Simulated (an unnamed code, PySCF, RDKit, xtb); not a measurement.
# Which structure has the formula C2H4Ga2?, part 2 of 3

Only the formula C2H4Ga2 is given. Aim: find the structure of lowest free energy at 600 K, then its properties.

xtb, the unnamed code and PySCF; isolated molecules. The steps go on from the part before.

**6. Third filter: density-functional geometries**

4 candidates are relaxed at PBE-D3(BJ)/def2-SVP (chosen among the lowest in one piece). The first, c396a:

Input file input.yaml:

```yaml
crystal:
  periodic: [false, false, false]
  atoms:
    - {symbol: C, position_ang: [-0.095997, 1.614152, 1.126130]}
    - {symbol: C, position_ang: [-0.655549, 0.156997, 0.912179]}
    - {symbol: Ga, position_ang: [-2.623165, 0.958568, 1.087892]}
    - {symbol: Ga, position_ang: [1.871705, 0.812121, 0.955994]}
    - {symbol: H, position_ang: [-0.461717, 2.016554, 2.093741]}
    - {symbol: H, position_ang: [-0.503368, 2.286886, 0.343328]}
    - {symbol: H, position_ang: [-0.291499, -0.244039, -0.056285]}
    - {symbol: H, position_ang: [-0.246689, -0.516510, 1.694086]}
basis:
  gaussian:
    orbitals: def2-SVP
relax:
  f_tol: 0.003
scf:
  lower_state_search: "off"
magnetization:
  spin_polarized: false
hamiltonian:
  xc: pbe
  dispersion: d3bj
```

Launch:

```console
$ dft run input.yaml --threads 2 --pin off --max-ram 4350MiB --events-out events.jsonl --progress --plain --runs-dir runs
```

What it wrote (excerpt; [...] marks lines left out):

```text
Warning: RAYON_NUM_THREADS=2 ignored (pool sized by the plan → 2); use --threads N
[...]
Functional definition: PBE
  name "PBE"
[...]
1258 factors; their error is unknown
[...]
mean field -106860.33009403 eV, -3927.0446984224 hartree, gradient 9.4e-6 eV, S^2 0.000000; 0 other end points of the search recorded, 0 dependent functions left out
[...]
reference -106860.33013213 eV, -3927.0446998224 hartree; 39, 39 occupied and 73, 73 virtual orbitals, 1258 factors
[...]
Atom 4 at    -0.375638     2.048467     2.124310 Å, force     0.000379    -0.000304     0.000195 eV/Å
Atom 5 at    -0.419055     2.328843     0.320996 Å, force     0.000303    -0.000157    -0.000296 eV/Å
Atom 6 at    -0.376452    -0.276979    -0.085529 Å, force    -0.000320     0.000271    -0.000183 eV/Å
Atom 7 at    -0.332020    -0.557802     1.717694 Å, force    -0.000362     0.000229     0.000267 eV/Å
Dipole moment:    -0.000014     0.000023    -0.000144 e Å
Checks for a lower state left out: stability, starts, cluster_reference, orbital_swaps, neighbouring_geometries, increment
```

Wall time 5.4 s (2 threads of Intel Xeon 6975P-C (Granite Rapids), shared host).

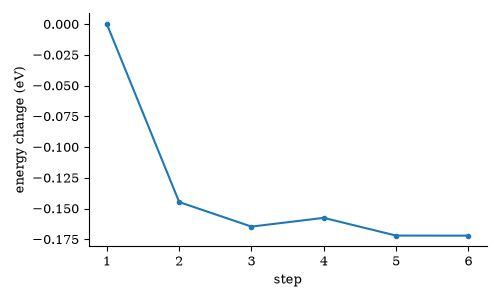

Energy along the run, all evaluated steps.

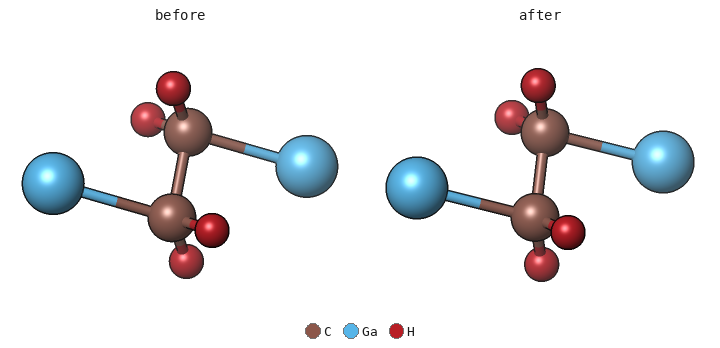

Before and after, at one scale.

After the run. Bond lengths: C1–C2 1.538 Å, C2–Ga3 2.104 Å, C1–Ga4 2.104 Å, C1–H5 1.111 Å, C1–H6 1.111 Å, C2–H7 1.111 Å, C2–H8 1.111 Å. Some angles: C1–C2–Ga3 86.6°, C2–C1–Ga4 86.6°, C1–C2–H7 115.9°, C1–C2–H8 115.9°, Ga3–C2–H7 113.0°, Ga3–C2–H8 113.0°, C2–C1–H5 115.9°, C2–C1–H6 115.9°, Ga4–C1–H5 113.0°, Ga4–C1–H6 113.0°.

**7. After refinement**

| label | spin | r2SCAN-D4/def2-SVP (kcal/mol) | PBE-D3(BJ)/def2-SVP, relaxed (kcal/mol) | time |
| --- | --- | --- | --- | --- |
| c396a | singlet | 0.0 | 0.0 | 5.4 s |
| c434ar | singlet | 0.2 | 9.4 | 6 s |
| c401ar | singlet | 12.0 | 18.3 | 12 s |
| c801a | singlet | 19.0 | 23.8 | 8.7 s |

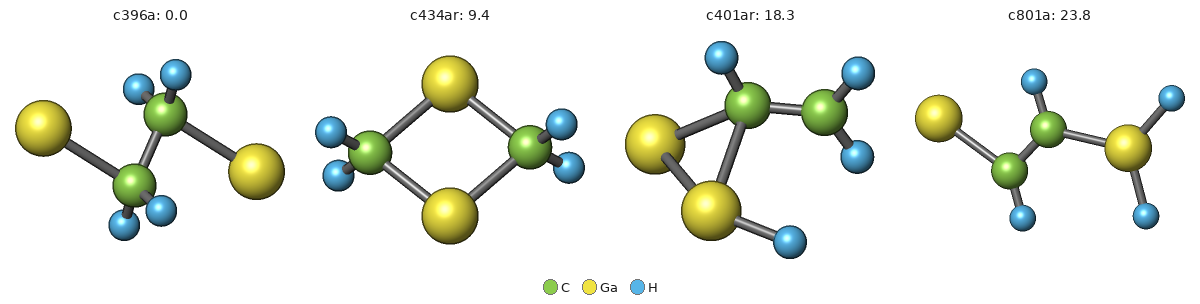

The relaxed structures, with energies at PBE-D3(BJ)/def2-SVP in kcal/mol.

**8. Harmonic analysis of the finalists**

The lowest few in one piece go on as finalists (c801a drops out). Harmonic vibrations at PBE-D3(BJ)/def2-SVP test each finalist and give the zero-point energy and the thermal terms. The first, c396a:

Input file input.yaml:

```yaml
crystal:
  periodic: [false, false, false]
  atoms:
    - symbol: C
      position_ang: [-0.150416, 1.613031, 1.127196]
    - symbol: C
      position_ang: [-0.601156, 0.158197, 0.911790]
    - symbol: Ga
      position_ang: [-2.572625, 0.875542, 1.072278]
    - symbol: Ga
      position_ang: [1.821083, 0.895430, 0.968330]
    - symbol: H
      position_ang: [-0.375638, 2.048467, 2.124310]
    - symbol: H
      position_ang: [-0.419055, 2.328843, 0.320996]
    - symbol: H
      position_ang: [-0.376452, -0.276979, -0.085529]
    - symbol: H
      position_ang: [-0.332020, -0.557802, 1.717694]
basis:
  gaussian:
    orbitals: def2-SVP
hamiltonian:
  xc: pbe
  dispersion: d3bj
scf:
  lower_state_search: "off"
phonons: {}
```

Launch:

```console
$ dft run input.yaml --threads 2 --pin off --max-ram 4350MiB --events-out events.jsonl --progress --plain --runs-dir runs
```

What it wrote (excerpt; [...] marks lines left out):

```text
Warning: RAYON_NUM_THREADS=2 ignored (pool sized by the plan → 2); use --threads N
Functional definition: PBE
  name "PBE"
[...]
1258 factors; their error is unknown
[...]
mean field -106860.50896838 eV, -3927.0512719335 hartree, gradient 7.4e-6 eV, S^2 0.000000; 0 other end points of the search recorded, 0 dependent functions left out
[...]
reference -106860.50900635 eV, -3927.0512733290 hartree; 39, 39 occupied and 73, 73 virtual orbitals, 1258 factors
[...]
Atom 6 at    -0.376452    -0.276979    -0.085529 Å, force    -0.000319     0.000276    -0.000178 eV/Å
Atom 7 at    -0.332020    -0.557802     1.717694 Å, force    -0.000364     0.000245     0.000252 eV/Å
Dipole moment:    -0.000015     0.000023    -0.000144 e Å
Vibrations: 69.24 128.26 143.11 405.81 450.17 475.04 591.51 803.34 817.36 834.17 969.42 1184.54 1341.39 1375.67 2975.58 2979.00 3055.16 3060.33 cm⁻¹, zero-point energy 1.342693 eV
Checks for a lower state left out: stability, starts, cluster_reference, orbital_swaps, neighbouring_geometries, increment
```

Run time: 45 s. Hardware: 2 threads of Intel Xeon 6975P-C (Granite Rapids), shared host.

**9. Thermal terms of the finalists**

At 600 K and 1 atm, ideal gas, rigid rotor and harmonic oscillator:

| label | SMILES | spin | point group | lowest mode (cm⁻¹) | zero-point (kcal/mol) | G − E (kcal/mol) |
| --- | --- | --- | --- | --- | --- | --- |
| c396a | [Ga][CH2][CH2][Ga] ‡ | singlet | C2h | 69 | 31.0 | -16.1 |
| c434ar | [CH2]1[Ga][CH2][Ga]1 ‡ | singlet | D2h | 118 | 29.1 | -16.7 |
| c401ar | [CH2][CH]1[Ga][GaH]1 ‡ | singlet | C1 | 89 | 28.2 | -21.8 |

Chiral structures get −RT ln 2 for their mirror image.

‡ marks the bonded skeleton alone, with all bonds drawn single: no Lewis structure was assigned that passes a check against the bond lengths.

**10. Energies at the top level**

Single points at CCSD(T)/def2-SVP + MP2/def2-TZVPP - MP2/def2-SVP on the refined geometries decide the order.

c396a, CCSD(T)/def2-SVP:

Input file input.yaml:

```yaml
crystal:
  periodic: [false, false, false]
  atoms:
    - {symbol: C, position_ang: [-0.150416, 1.613031, 1.127196]}
    - {symbol: C, position_ang: [-0.601156, 0.158197, 0.911790]}
    - {symbol: Ga, position_ang: [-2.572625, 0.875542, 1.072278]}
    - {symbol: Ga, position_ang: [1.821083, 0.895430, 0.968330]}
    - {symbol: H, position_ang: [-0.375638, 2.048467, 2.124310]}
    - {symbol: H, position_ang: [-0.419055, 2.328843, 0.320996]}
    - {symbol: H, position_ang: [-0.376452, -0.276979, -0.085529]}
    - {symbol: H, position_ang: [-0.332020, -0.557802, 1.717694]}
basis:
  gaussian: {orbitals: def2-SVP}
correlation: {method: ccsd_t, frozen_orbitals: {C: 1, H: 0, Ga: 9}}
```

Launch:

```console
$ dft run input.yaml --threads 2 --pin off --max-ram 4350MiB --events-out events.jsonl --progress --plain --runs-dir runs
```

What it wrote (excerpt; [...] marks lines left out):

```text
Warning: RAYON_NUM_THREADS=2 ignored (pool sized by the plan → 2); use --threads N
Functional definition: HF
  name "HF"
[...]
1145 factors; integrals over basis functions are off by at most 9.1e-4 eV
[...]
mean field -106776.24609649 eV, -3923.9546685070 hartree, gradient 3.3e-6 eV, S^2 0.000000; 0 other end points of the search recorded, 0 dependent functions left out
20 core orbitals not correlated: weight in the atoms' cores, before any rotation towards them, 1.000 or more for the frozen orbitals, at most 0.000 for the correlated occupied ones
reference -106776.24609649 eV, -3923.9546685070 hartree; 19, 19 occupied and 73, 73 virtual orbitals, 1145 factors
second order -18.53906304 eV of doubles, -0.00000000 eV of singles
cycle   1  -18.11367222 eV  change    4.3e-1 eV  update   1.3e-1
[...]
cycle  10  -18.96326276 eV  change    2.1e-5 eV  update   2.5e-5
perturbative correction -0.75182375 eV, -0.0276290132 hartree
Total energy: -106795.96118300 eV, -3924.6791845728 hartree
```

Run time: 8.4 s. Hardware: 2 threads of Intel Xeon 6975P-C (Granite Rapids), shared host.

**11. c396a at MP2/def2-TZVPP**

input.yaml, as its differences from that of step 10:

```diff
@@ -12,3 +12,3 @@
 basis:
-  gaussian: {orbitals: def2-SVP}
-correlation: {method: ccsd_t, frozen_orbitals: {C: 1, H: 0, Ga: 9}}
+  gaussian: {orbitals: def2-TZVPP}
+correlation: {method: mp2, frozen_orbitals: {C: 1, H: 0, Ga: 9}}
```

Launch:

```console
$ dft run input.yaml --threads 2 --pin off --max-ram 4350MiB --events-out events.jsonl --progress --plain --runs-dir runs
```

What it wrote (excerpt; [...] marks lines left out):

```text
Warning: RAYON_NUM_THREADS=2 ignored (pool sized by the plan → 2); use --threads N
Functional definition: HF
  name "HF"
[...]
1323 factors; integrals over basis functions are off by at most 8.4e-4 eV
[...]
mean field -106792.12760604 eV, -3924.5383032179 hartree, gradient 1.9e-6 eV, S^2 0.000000; 0 other end points of the search recorded, 0 dependent functions left out
20 core orbitals not correlated: weight in the atoms' cores, before any rotation towards them, 1.000 or more for the frozen orbitals, at most 0.000 for the correlated occupied ones
reference -106792.12760604 eV, -3924.5383032179 hartree; 19, 19 occupied and 175, 175 virtual orbitals, 1323 factors
second order -20.87133086 eV of doubles, -0.00000000 eV of singles
Total energy: -106812.99893689 eV, -3925.3053104798 hartree
```

Run time: 4.5 s. Hardware: 2 threads of Intel Xeon 6975P-C (Granite Rapids), shared host.

**12. c434ar at CCSD(T)/def2-SVP**

Input file input.yaml:

```yaml
crystal:
  periodic: [false, false, false]
  atoms:
    - {symbol: C, position_ang: [-1.884514, 0.777167, 2.181298]}
    - {symbol: C, position_ang: [0.264921, -1.143761, 1.329744]}
    - {symbol: Ga, position_ang: [-1.573346, -1.245367, 2.224083]}
    - {symbol: Ga, position_ang: [-0.046018, 0.878821, 1.287431]}
    - {symbol: H, position_ang: [-2.744187, 1.122960, 1.563424]}
    - {symbol: H, position_ang: [-1.976075, 1.279836, 3.170748]}
    - {symbol: H, position_ang: [1.125164, -1.490069, 1.946498]}
    - {symbol: H, position_ang: [0.355553, -1.645598, 0.339764]}
basis:
  gaussian:
    orbitals: def2-SVP
magnetization:
  spin_polarized: false
  initial_magnetization: 0
correlation:
  method: ccsd_t
  frozen_orbitals: {C: 1, H: 0, Ga: 9}
```

Launch:

```console
$ dft run input.yaml --threads 2 --pin off --max-ram 4350MiB --events-out events.jsonl --progress --plain --runs-dir runs
```

What it wrote (excerpt; [...] marks lines left out):

```text
Warning: RAYON_NUM_THREADS=2 ignored (pool sized by the plan → 2); use --threads N
Functional definition: HF
  name "HF"
[...]
1142 factors; integrals over basis functions are off by at most 1.2e-3 eV
[...]
mean field -106775.29806034 eV, -3923.9198288210 hartree, gradient 2.2e-6 eV, S^2 0.000000; 0 other end points of the search recorded, 0 dependent functions left out; unrestricted orbitals would lower it
[...]
20 core orbitals not correlated: weight in the atoms' cores, before any rotation towards them, 1.000 or more for the frozen orbitals, at most 0.000 for the correlated occupied ones
reference -106775.29806034 eV, -3923.9198288210 hartree; 19, 19 occupied and 73, 73 virtual orbitals, 1142 factors
second order -19.38506969 eV of doubles, -0.00000000 eV of singles
cycle   1  -18.52608641 eV  change    8.6e-1 eV  update   1.3e-1
[...]
cycle   9  -19.40592240 eV  change   -1.1e-5 eV  update   2.8e-5
perturbative correction -0.93323648 eV, -0.0342958080 hartree
Total energy: -106795.63721922 eV, -3924.6672791234 hartree
```

Wall time 8.7 s (2 threads of Intel Xeon 6975P-C (Granite Rapids), shared host).

For c434ar, c401ar the log finds that unrestricted Hartree-Fock orbitals lie lower, a sign to watch the closed-shell reference there.

**13. The ranking**

Energies in kcal/mol from c396a; G adds the thermal terms to the CCSD(T)/def2-SVP + MP2/def2-TZVPP - MP2/def2-SVP energy. The columns left of the relaxed level are at the tight-binding geometries, except for labels with r, relaxed at the screening level.

| label | SMILES | spin | r2SCAN-D4/def2-SVP | PBE-D3(BJ)/def2-SVP | HF/def2-SVP | MP2/def2-SVP | CCSD(T)/def2-SVP + MP2/def2-TZVPP - MP2/def2-SVP | G | share at equilibrium | T1 |
| --- | --- | --- | --- | --- | --- | --- | --- | --- | --- | --- |
| c396a | [Ga][CH2][CH2][Ga] ‡ | singlet | 0.0 | 0.0 | 0.0 | 0.0 | 0.0 | 0.0 | 97.2 % | 0.014 |
| c434ar | [CH2]1[Ga][CH2][Ga]1 ‡ | singlet | 0.2 | 9.4 | 21.9 | 2.4 | 4.8 | 4.2 | 2.8 % | 0.013 |
| c401ar | [CH2][CH]1[Ga][GaH]1 ‡ | singlet | 12.0 | 18.3 | 18.3 | 18.5 | 16.8 | 11.2 | < 0.1 % | 0.015 |

‡ marks the bonded skeleton alone, with all bonds drawn single: no Lewis structure was assigned that passes a check against the bond lengths.

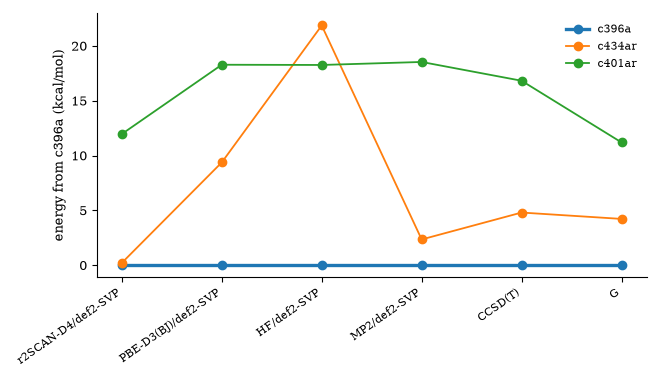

The finalists at each level, measured from c396a.

Lowest found: c396a, `[Ga][CH2][CH2][Ga]` ‡, a singlet of point group C2h. Bond lengths: C1–C2 1.538 Å, C2–Ga3 2.104 Å, C1–Ga4 2.104 Å, C1–H5 1.111 Å, C1–H6 1.111 Å, C2–H7 1.111 Å, C2–H8 1.111 Å. Some angles: C1–C2–Ga3 86.6°, C2–C1–Ga4 86.6°, C1–C2–H7 115.9°, C1–C2–H8 115.9°, Ga3–C2–H7 113.0°, Ga3–C2–H8 113.0°, C2–C1–H5 115.9°, C2–C1–H6 115.9°, Ga4–C1–H5 113.0°, Ga4–C1–H6 113.0°.

```xyz
8

C    -0.1504    1.6130    1.1272
C    -0.6012    0.1582    0.9118
Ga   -2.5726    0.8755    1.0723
Ga    1.8211    0.8954    0.9683
H    -0.3756    2.0485    2.1243
H    -0.4191    2.3288    0.3210
H    -0.3765   -0.2770   -0.0855
H    -0.3320   -0.5578    1.7177
```

‡ marks the bonded skeleton alone, with all bonds drawn single: no Lewis structure was assigned that passes a check against the bond lengths.

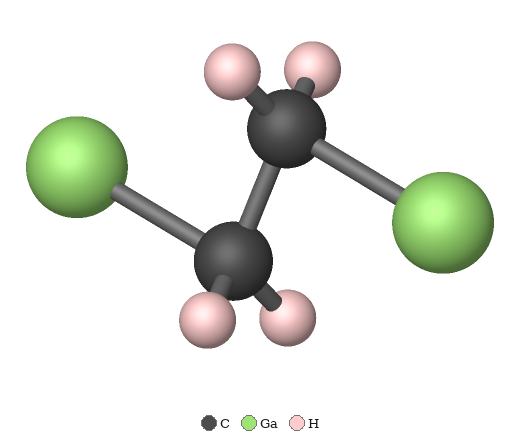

The lowest structure found, seen from a chosen angle (carbon dark grey, gallium green, hydrogen pink).

(Part 2 of 3 ends here.)
